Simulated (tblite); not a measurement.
**Frequency calculation of SiH$_{2}$F (charge −1)**

System: SiH$_{2}$F, charge −1.
Method: GFN2-xTB harmonic vibrations, gas phase (tblite 0.8.0).

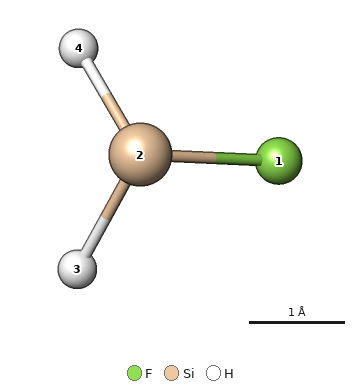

*The input geometry (ball-and-stick view, seen on its broad side; atoms are numbered from 1 in the order of the input).*

Bond lengths as drawn: F–Si 1.72 Å and H–Si 1.53 Å.

Input file
```
{"job": {"kind": "ir", "xc": "GFN2-xTB", "basis": "xTB"}, "charge": -1, "multiplicity": 1}
F      1.434988    -0.208520    -0.190650
Si    -0.087082     0.019088     0.580863
H     -0.833663    -1.053417    -0.212000
H     -0.493774     1.252395    -0.223921
```

The first line tells a small driver script what to run in tblite; the rest is the geometry in Å.

Run as:
```bash
OMP_NUM_THREADS=1 python <driver script> task.json out
```

What the program printed
```
mode    cm-1     km/mol
  1     515.6    200.76
  2     655.1     38.37
  3     740.6    276.38
  4     904.4    452.84
  5    1481.3   2125.14
  6    1595.5    529.96
ZPE 35.245  H(298)-E 46.484  G(298)-E -27.495 kJ/mol  S 248.13 J/(mol K)
```

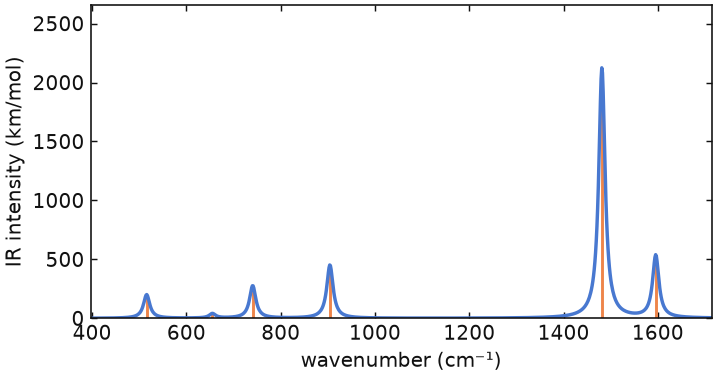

*Harmonic infrared spectrum, unscaled: sticks (degenerate modes added up, dark ones marked on the axis) with a Lorentzian envelope of 16 cm⁻¹ full width, scaled to the tallest stick.*

6 modes from 516 to 1596 cm⁻¹, none imaginary. The strongest line is at 1481 cm⁻¹ (2125 km/mol). All modes, in cm⁻¹ (km/mol): 516 (201), 655 (38), 741 (276), 904 (453), 1481 (2125), 1596 (530).

Summary

```csv
quantity,value
outcome,converged
total energy,−208.1263 eV
zero-point energy,8.4240 kcal/mol
hardware,"1 CPU thread, shared host"
peak memory,0.19 GiB
```

Run time: the GFN2-xTB harmonic vibrations run behind this (4 atoms in its input) took 0.09 s (wall time) on one thread of Intel Xeon 6975P-C. The machine was shared with other jobs.
